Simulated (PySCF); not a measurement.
# C7H13P: what the fields show

Input

```
{"job": {"kind": "nmr", "xc": "PBE0", "basis": "pcSseg-1"}, "charge": 0, "multiplicity": 1}
C      1.781275     0.365322     0.549520
C      1.467902    -1.033525     0.028185
C      0.022912    -1.011402    -0.473887
C     -1.014262    -1.127141     0.654075
C     -2.150937    -0.154770     0.360056
C     -1.491524     1.157287    -0.047879
P     -0.214287     0.661742    -1.319967
C      1.346828     1.335657    -0.544154
H      1.217682     0.552482     1.465361
H      2.842153     0.478630     0.779628
H      1.602585    -1.793614     0.800123
H      2.140438    -1.265770    -0.800726
H     -0.137663    -1.807929    -1.207046
H     -1.381817    -2.150900     0.740946
H     -0.552861    -0.857099     1.605856
H     -2.751488    -0.533799    -0.470093
H     -2.805186    -0.025356     1.224319
H     -2.207394     1.855697    -0.484405
H     -1.013714     1.640006     0.807723
H      2.103260     1.379234    -1.332760
H      1.187177     2.352192    -0.180645
```

Launched as:

```sh
OMP_NUM_THREADS=1 python probes_run.py task.json out
```

Geometry: GFN2-xTB.

Method: PBE0/pcSseg-1, SCF density, gas phase, non-relativistic (PySCF).

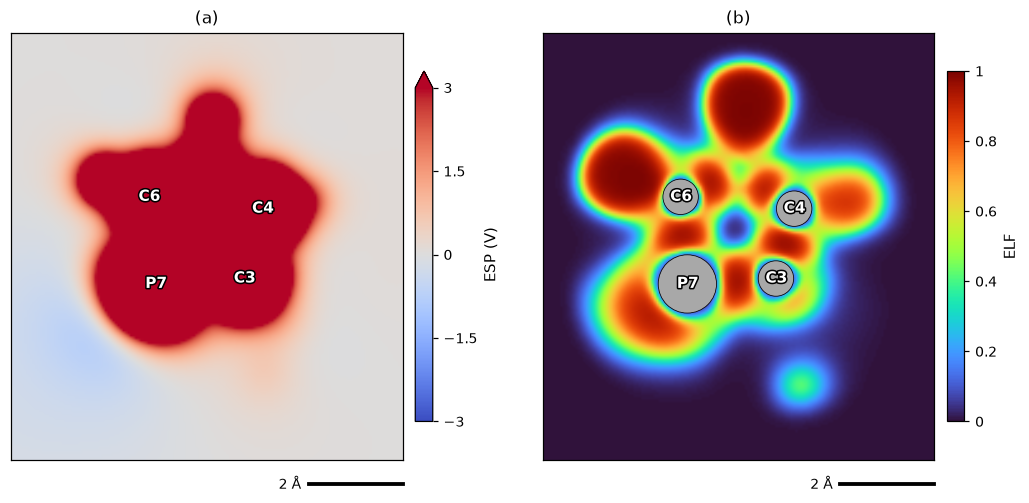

Figure 1. (a) molecular electrostatic potential; (b) electron localisation function on the plane of atoms C4, C3 and P7. Grey discs cover the atomic cores in the ELF map.

### Interpret the plot.

The plane passes through C and P nuclei.
C–C (1.54 Å): the ELF peaks at about 0.95 between the atoms, as expected for localised, covalent bonding.
C–P (1.89 Å): the ELF peaks at about 0.95 between the atoms (a shared electron pair).
The ELF also peaks beside P7, away from the bonds: lone-pair regions.
In this plane, outside the dense part of the molecule, the potential is most negative (−0.7 V) near P7.

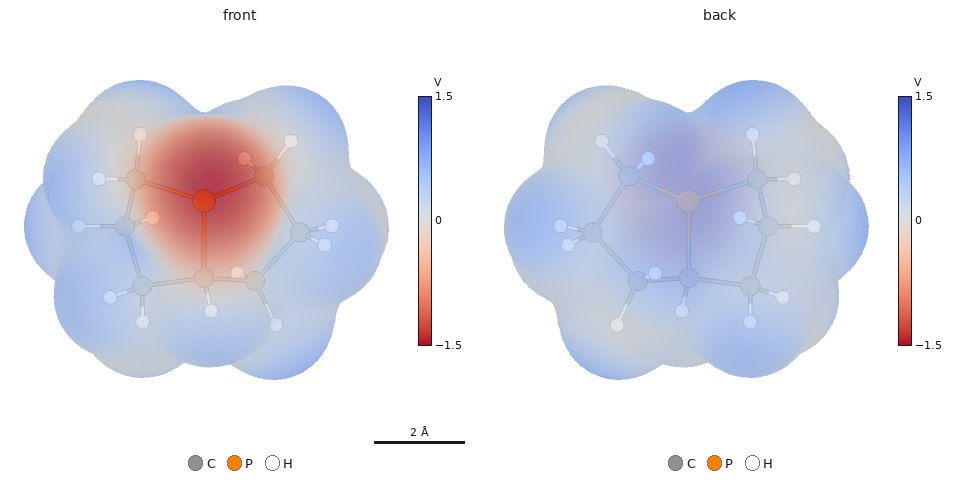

Figure 2. The molecular electrostatic potential painted on the density surface at 0.002 e/bohr³, seen from the front and from behind; the colour scale runs from red (negative) to blue (positive).

### Where is the surface potential most negative and most positive?

The most negative region (about −1.4 V) lies over P7, the most positive (about +0.7 V) over H9, H15, H19 and H21.

Run time: the PBE0/pcSseg-1 NMR shielding run behind this (21 atoms in its input) took 79 s of wall time on one thread of Arm Neoverse N1, with a peak memory of 1 GiB. The host was shared with other jobs.
